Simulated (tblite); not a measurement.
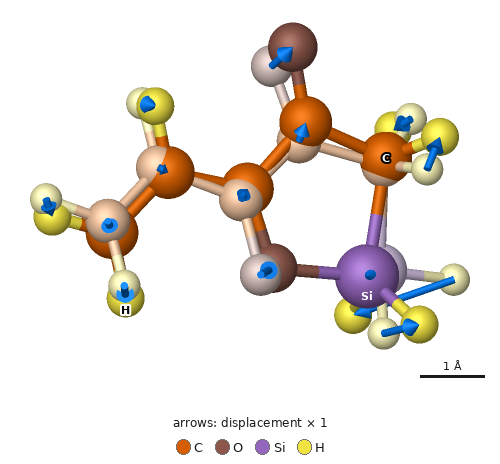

This is a relaxation of C5H7O2Si (multiplicity 2). The starting structure is drawn faded, the final one solid; blue arrows show the displacements, at their true length. The two geometries are superimposed by the best rigid fit.

A ball-and-stick model, seen at a tilt.

Computed with GFN2-xTB geometry optimisation, gas phase (tblite). 

Question: Which element moves most?

Answer: Hydrogen: up to 1.72 Å, against 0.81 Å for silicon.

Question: What happened in the run?

Answer: An H atom moves most after the best rigid fit: 1.72 Å. By element the largest moves are H 1.72 Å, Si 0.81 Å, O 0.76 Å, C 0.36 Å. Among the contacts that change: O–Si 2.909 → 1.662 Å, C–Si 3.149 → 2.543 Å, C–O 1.267 → 1.343 Å, C–C 1.468 → 1.409 Å. New bonds form: O–Si (2.91 → 1.66 Å). Bond angles that change, for instance: C–C–C 124.5° → 111.4°, C–C–O 114.6° → 124.6°, Si–C–H 106.2° → 115.1°. Among other motions, torsion angles change about C–C by about 40°, C–Si by about 35°. Over 105 geometry steps the energy falls by 77.2 kcal/mol. Cost: 0.49 s on 1 thread of AMD EPYC 9B45, on a shared host.
